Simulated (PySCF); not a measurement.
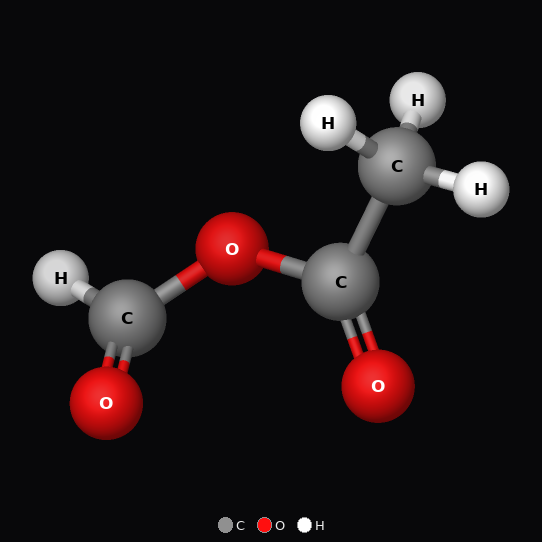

Geometry: an image of a reaction path computed with GFN2-xTB, not a minimum. Method: PBE0/pcSseg-1, gas phase (PySCF 2.14.0).

Predict the main results.

The species is C3H4O3 (`CC(=O)OC=O`).
- dipole moment: 3.91 D
- HOMO energy (Kohn–Sham orbital): −8.29 eV
- LUMO energy (Kohn–Sham orbital): −0.99 eV
- HOMO–LUMO gap: 7.30 eV

Time and hardware: the PBE0/pcSseg-1 NMR shielding run behind this (10 atoms in its input) took 5.9 s (wall time) on one thread of AMD EPYC 9R14, with a peak memory of 0.56 GiB. The host was shared with other jobs, which can slow a run.
